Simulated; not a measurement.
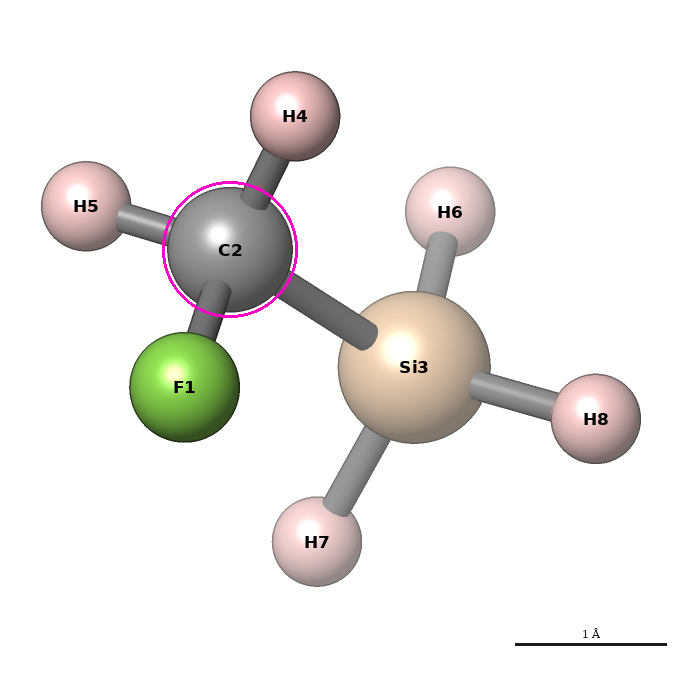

The picture comes from a calculation with the program.

Orthographic view. Atoms fade into the background with distance from the viewer. Geometry: atoms displaced at random (about 0.015 Å) from a stationary point of GFN2-xTB.

> Name the neighbours of the circled atom.

The circled atom is C2; it is bonded to F1, Si3, H4, H5.

> Of C2 and Si3, which is nearer the viewer?

C2; the bond to Si3 points away from the viewer, so it looks shorter than its 1.92 Å.

> Which atom is nearest the viewer?

F1, 1.6 Å in front of the mean position.

Timing: the CCSD(T)/def2-TZVPP run behind this (8 atoms in its input) took 94 s (wall time) on 4 threads (processor not recorded). The program was a development build.
